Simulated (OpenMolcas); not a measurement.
# Fe⁴⁺ with 4 ligands (chloride): CASSCF levels and susceptibility, part 2 of 2

Which state of Fe⁴⁺ lies lowest among these ligands, how large is the field, and what χT follows?

OpenMolcas 26.06; ANO-RCC-VDZP, DKH2, active space 4 electrons in 5 orbitals (3d), orbitals: per spin and parity. Surroundings: 4 ligands (chloride) in tetrahedron coordination (Td) at 2.29 Å. Ligand basis ANO-RCC-VDZP. The steps go on from the part before.

**6. State interaction with spin-orbit coupling**

The input, a.inp:

```
&RASSI
NrOfJobIphs=3 5 45 50
1 2 3 4 5
1 2 3 4 5 6 7 8 9 10 11 12 13 14 15 16 17 18 19 20 21 22 23 24 25 26 27
28 29 30 31 32 33 34 35 36 37 38 39 40 41 42 43 44 45
1 2 3 4 5 6 7 8 9 10 11 12 13 14 15 16 17 18 19 20 21 22 23 24 25 26 27
28 29 30 31 32 33 34 35 36 37 38 39 40 41 42 43 44 45 46 47 48 49 50
IphNames
JOB001
JOB002
JOB003
EJob
SpinOrbit
DIPRint=1.0
SOCoupling=1000.0
Subsets=2
Property=9
'ANGMOM' 1 'ANGMOM' 2 'ANGMOM' 3 'MLTPL  1' 1 'MLTPL  1' 2 'MLTPL  1' 3
'AMFI' 1 'AMFI' 2 'AMFI' 3
SOProperty=3
'ANGMOM' 1 'ANGMOM' 2 'ANGMOM' 3
```

Launch:

```bash
OMP_NUM_THREADS=1 MOLCAS_MEM=2457 MOLCAS_PROJECT=a pymolcas a.inp > a.log
```

What it wrote:

```text
SPIN-FREE ENERGIES:
  (Shifted by EMIN (a.u.) =      -3114.9281944827)

 SF State       Relative EMIN(au)   Rel lowest level(eV)    D:o, cm**(-1)

     1             0.0000000000        0.0000000000              0.0000
     2             0.0000000000        0.0000000000              0.0000
     3             0.0000000000        0.0000000000              0.0000
     4             0.0617349933        1.6798947464          13549.2649
     5             0.0617349933        1.6798947464          13549.2649
     6             0.0840512611        2.2871513310          18447.1196
     7             0.0840512611        2.2871513310          18447.1196
     8             0.0840512611        2.2871513310          18447.1196
     9             0.0871628674        2.3718224514          19130.0382
    10             0.0871628674        2.3718224514          19130.0382
    11             0.0871628680        2.3718224663          19130.0383
    12             0.0873160698        2.3759912999          19163.6622
    13             0.0873160698        2.3759912999          19163.6622
    14             0.0903977754        2.4598487809          19840.0184
    15             0.0903977754        2.4598487809          19840.0184
    16             0.0903977754        2.4598487809          19840.0184
    17             0.1076628241        2.9296546901          23629.2586
    18             0.1076628241        2.9296546901          23629.2586
    19             0.1076628241        2.9296546901          23629.2586
    20             0.1118611973        3.0438982466          24550.6950
    21             0.1118611973        3.0438982466          24550.6950
    22             0.1118611973        3.0438982466          24550.6950
    23             0.1210689505        3.2944539741          26571.5633
    51             0.1213564655        3.3022776568          26634.6655
    52             0.1213564655        3.3022776568          26634.6655
    53             0.1213564655        3.3022776568          26634.6655
    24             0.1228608561        3.3432142102          26964.8411
    25             0.1228608561        3.3432142102          26964.8411
    26             0.1228608561        3.3432142102          26964.8411
    54             0.1248013338        3.3960172983          27390.7267
    55             0.1248013338        3.3960172983          27390.7267
    56             0.1248013338        3.3960172983          27390.7267
    27             0.1271178541        3.4590530257          27899.1442
    28             0.1271178541        3.4590530257          27899.1442
    29             0.1271178541        3.4590530257          27899.1442
    57             0.1309965528        3.5645977960          28750.4201
    58             0.1349368153        3.6718178009          29615.2078
    59             0.1349368153        3.6718178009          29615.2078
    60             0.1372550916        3.7349013106          30124.0106
    30             0.1377108444        3.7473029778          30224.0368
Eigenvalues of complex Hamiltonian:
   -----------------------------------
  (Shifted by EMIN (a.u.) =      -3114.9281944827)

 SO State       Relative EMIN(au)   Rel lowest level(eV)    D:o, cm**(-1)

     1            -0.0006923074        0.0000000000              0.0000
     2            -0.0006180409        0.0020208949             16.2996
     3            -0.0006180409        0.0020208950             16.2996
     4            -0.0006180409        0.0020208950             16.2996
     5            -0.0005525742        0.0038023341             30.6679
     6            -0.0005525742        0.0038023341             30.6679
     7            -0.0005525742        0.0038023341             30.6679
     8             0.0001141094        0.0219437194            176.9880
     9             0.0001141094        0.0219437193            176.9880
    10             0.0001545825        0.0230450497            185.8709
    11             0.0001545825        0.0230450498            185.8709
    12             0.0001545825        0.0230450497            185.8709
    13             0.0006391639        0.0362311818            292.2242
    14             0.0006391639        0.0362311818            292.2242
    15             0.0006391639        0.0362311817            292.2242
    16             0.0616311389        1.6959073701          13678.4154
    17             0.0616361845        1.6960446683          13679.5228
    18             0.0616361845        1.6960446683          13679.5228
    19             0.0616361845        1.6960446684          13679.5228
    20             0.0616414056        1.6961867416          13680.6687
    21             0.0616414056        1.6961867416          13680.6687
    22             0.0616434160        1.6962414457          13681.1099
    23             0.0616434160        1.6962414457          13681.1099
    24             0.0616434160        1.6962414457          13681.1099
    25             0.0616459394        1.6963101110          13681.6637
    26             0.0834559509        2.2897907582          18468.4080
    27             0.0834559508        2.2897907574          18468.4080
    28             0.0834559509        2.2897907579          18468.4080
    29             0.0837847149        2.2987368822          18540.5633
    30             0.0837847149        2.2987368827          18540.5633
    31             0.0841106066        2.3076048475          18612.0883
    32             0.0841106066        2.3076048477          18612.0883
    33             0.0841106065        2.3076048469          18612.0883
    34             0.0844390090        2.3165411333          18684.1643
    35             0.0859457579        2.3575418588          19014.8574
    36             0.0868385105        2.3818348938          19210.7940
    37             0.0868385107        2.3818349016          19210.7941
    38             0.0868385107        2.3818349009          19210.7940
    39             0.0870437623        2.3874200801          19255.8416
    40             0.0870437624        2.3874200846          19255.8416
    41             0.0870437624        2.3874200833          19255.8416
Weights of the five most important spin-orbit-free states for each spin-orbit state.

 SO State  Total energy (au)           Spin-free states, spin, and weights
 -------------------------------------------------------------------------------------------------------
    1        -0.000692       3 2.0  0.3325    2 2.0  0.3325    1 2.0  0.3325    5 2.0  0.0006    4 2.0  0.0006
    2        -0.000618       3 2.0  0.3617    2 2.0  0.3607    1 2.0  0.2760    4 2.0  0.0004    5 2.0  0.0003
    3        -0.000618       3 2.0  0.4370    2 2.0  0.3893    1 2.0  0.1720    5 2.0  0.0004    4 2.0  0.0002
    4        -0.000618       1 2.0  0.5504    2 2.0  0.2483    3 2.0  0.1997    4 2.0  0.0004    5 2.0  0.0003
    5        -0.000553       3 2.0  0.4100    2 2.0  0.3258    1 2.0  0.2635   14 1.0  0.0001    4 2.0  0.0001
    6        -0.000553       2 2.0  0.3802    3 2.0  0.3364    1 2.0  0.2827   16 1.0  0.0001    4 2.0  0.0001
    7        -0.000553       1 2.0  0.4531    2 2.0  0.2934    3 2.0  0.2528    5 2.0  0.0001   16 1.0  0.0001
    8         0.000114       3 2.0  0.4529    2 2.0  0.3565    1 2.0  0.1892    5 2.0  0.0003    4 2.0  0.0003
    9         0.000114       1 2.0  0.4765    2 2.0  0.3092    3 2.0  0.2129    5 2.0  0.0003    4 2.0  0.0003
   10         0.000155       3 2.0  0.5046    2 2.0  0.3885    1 2.0  0.1061    5 2.0  0.0002    4 2.0  0.0001
   11         0.000155       2 2.0  0.3749    3 2.0  0.3249    1 2.0  0.2995    5 2.0  0.0002    4 2.0  0.0001
   12         0.000155       1 2.0  0.5936    2 2.0  0.2358    3 2.0  0.1698    4 2.0  0.0002   33 1.0  0.0001
```

These steps: 56 s of run time, 1 thread of Arm Neoverse V2, shared host.

Spin-free states, with their symmetry labels:

```tsv
state	degeneracy	E (cm-1)
5T2	3	0
5E	2	13549
triplet	3	18447
triplet	3	19130
3E	2	19164
triplet	3	19840
triplet	3	23629
triplet	3	24551
triplet	1	26572
singlet	3	26635
triplet	3	26965
singlet	3	27391
triplet	3	27899
singlet	1	28750
1E	2	29615
singlet	1	30124
3E	2	30224
triplet	3	32285
singlet	1	32796
triplet	1	32807
singlet	3	32982
singlet	3	33259
singlet	3	37197
1E	2	37198
```

With spin-orbit coupling:

| E (cm-1) | Degeneracy | 2S+1 |
| --- | --- | --- |
| 0.0 | 1 | 5 |
| 16.3 | 3 | 5 |
| 30.7 | 3 | 5 |
| 177.0 | 2 | 5 |
| 185.9 | 3 | 5 |
| 292.2 | 3 | 5 |
| 13678 | 1 | 5 |
| 13680 | 3 | 5 |
| 13681 | 2 | 5 |
| 13681 | 3 | 5 |
| 13682 | 1 | 5 |
| 18468 | 3 | 3 |
| 18541 | 2 | 3 |
| 18612 | 3 | 3 |
| 18684 | 1 | 3 |
| 19015 | 1 | 3 |
| 19211 | 3 | 3 |
| 19256 | 3 | 3 |
| 19296 | 2 | 3 |
| 19332 | 3 | 3 |
| 19344 | 3 | 3 |
| 19756 | 1 | 3 |
| 19828 | 3 | 3 |
| 20103 | 2 | 3 |

The table of states holds 24 of 43 computed; the rest, higher up, is left out.

Powder χT (cm³ K/mol): 0.38 at 2 K, 0.94 at 5 K, 1.60 at 10 K, 2.05 at 20 K, 2.31 at 50 K, 2.50 at 100 K, 2.62 at 150 K, 2.70 at 200 K, 2.76 at 250 K, 2.80 at 300 K.

The orbitals of the open shell are 68 to 94 % metal; the Mulliken charge of the metal is +0.83 e.

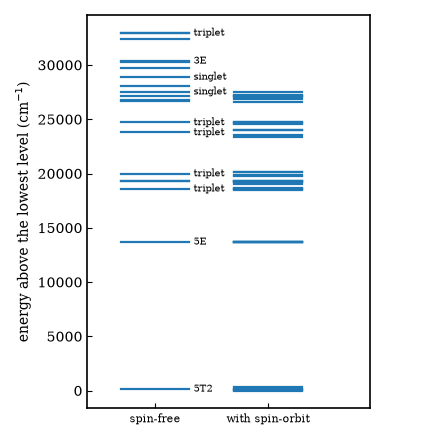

The states in the field without (left) and with (right) spin-orbit coupling.

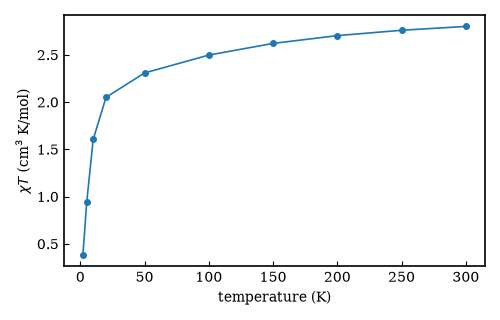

χT against temperature.

**7. Outcome**

The summary covers parts 1 to 2.

| quantity | value |
| --- | --- |
| method | CASSCF |
| spin-free ground state | 5T2, 3-fold in its orbital part |
| first state of the same spin within the active space | 5E at 13500 cm⁻¹ |
| lowest level | 1-fold |
| next level | 16.3 cm⁻¹ |
| χT at 300 K | 2.80 cm³ K/mol |
| effective moment at 300 K | 4.73 μB |

**Reading.** The spin-free ground state (5T2) is 3-fold and keeps the highest spin of the shell. χT at 300 K is 2.80, against 3.01 cm³ K/mol for the spin alone; near agreement at one temperature doesn't show that the orbital moment is quenched. An active space of the d shell alone favours high spin; real ions in strong fields can be low spin. The bonds are covalent and no ligand orbital is active, so the numbers are rough.
